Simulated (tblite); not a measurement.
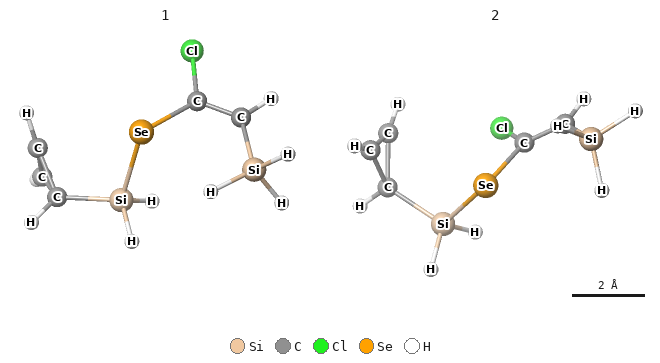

Two geometries of C₅H₉ClSeSi₂, drawn at one scale. One is the start of a relaxation, the other its converged end. Style: ball-and-stick. Shown at a tilt.

Method: GFN2-xTB geometry optimisation, gas phase in tblite. 

**Which geometry has the lower energy?**

Structure 2 is the relaxed one. The largest move after the best rigid fit is that of an H atom, 2.51 Å. By element the largest moves are H 2.51 Å, Cl 2.39 Å, Se 1.54 Å, C 1.44 Å, Si 0.99 Å. Near-neighbour distances that change, for instance: Cl–Si 4.654 → 3.262 Å, C–Si 1.844 → 1.890 Å, Se–Si 3.355 → 3.398 Å, C–C 1.331 → 1.293 Å. Among the angles between lasting bonds that change: C–Se–Si 111.7° → 101.4°, C–C–H 151.3° → 143.2°, Se–Si–H 108.7° → 101.5°. Among other motions, torsion angles change about C–Se by about 80°, C–Si by about 60°, C–Si by about 55°. The energy falls by 0.610 eV in 277 geometry steps. The run took 6 s on 1 thread of Arm Neoverse N1 (shared host).
